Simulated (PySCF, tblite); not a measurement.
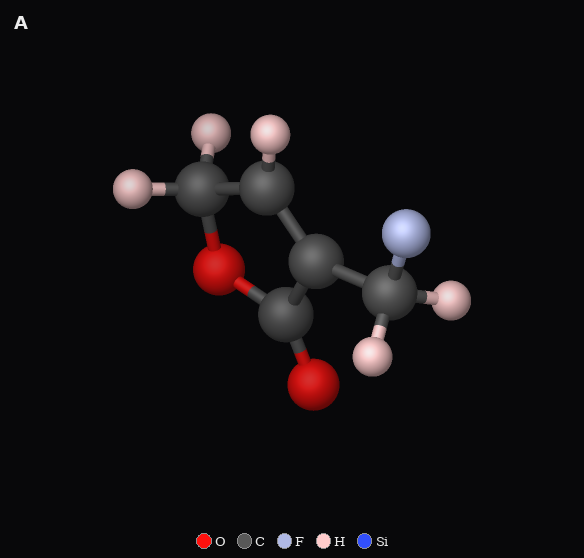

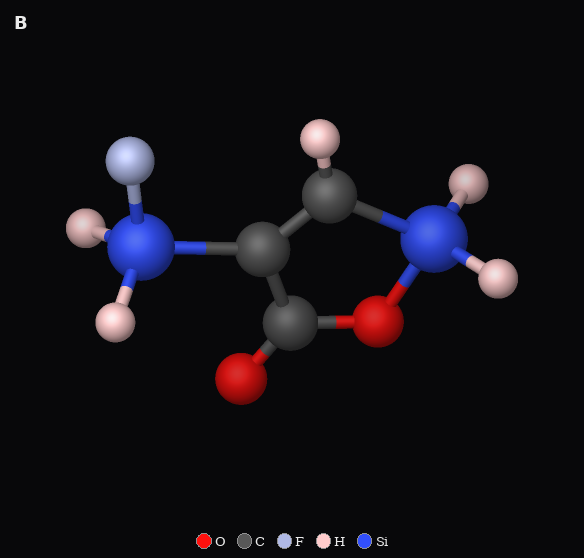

Two related species, optimised with GFN2-xTB; properties computed with PySCF 2.14.0. Both: charge 0, singlet.

Question. What are A and B?

Answer. A is C5H5FO2 (O=C1OCC=C1CF), B is C3H5FO2Si2 (O=C1O[SiH2]C=C1[SiH2]F).

Compare them. With PBE0/def2-SVPD: dipole moment (D), HOMO–LUMO gap (eV), HOMO energy (Kohn–Sham orbital) (eV), lowest vertical singlet excitation (eV), mean static polarisability (bohr³). With PBE0/pcSseg-1: shielding of F (ppm), Hirshfeld charge of F (e), IAO charge of F (e).

```json
{"quantity": "dipole moment (D)", "A": "3.58", "B": "3.54"}
{"quantity": "HOMO–LUMO gap (eV)", "A": "6.85", "B": "6.17"}
{"quantity": "HOMO energy (Kohn–Sham orbital) (eV)", "A": "−8.33", "B": "−8.45"}
{"quantity": "lowest vertical singlet excitation (eV)", "A": "5.05", "B": "4.46"}
{"quantity": "mean static polarisability (bohr³)", "A": "63.7", "B": "87.3"}
{"quantity": "shielding of F (ppm)", "A": "439.7", "B": "403.6"}
{"quantity": "Hirshfeld charge of F (e)", "A": "−0.11", "B": "−0.21"}
{"quantity": "IAO charge of F (e)", "A": "−0.32", "B": "−0.55"}
```

Each is one conformer, and GFN2-xTB frequency runs at these geometries show minima.

The geometry is semi-empirical. Around Si such bond lengths and angles can be off by a tenth of an ångström or more and by several degrees, and values that hang on the shape move with them.

Wall-clock times with 13 atoms in the input: PBE0/pcSseg-1 NMR shielding in PySCF (2 runs), 18 to 22 s each; TDDFT PBE0/def2-SVPD in PySCF (2 runs), 32 to 41 s each. They ran on one thread of Arm Neoverse V1. The hosts were shared, so the times are rough.
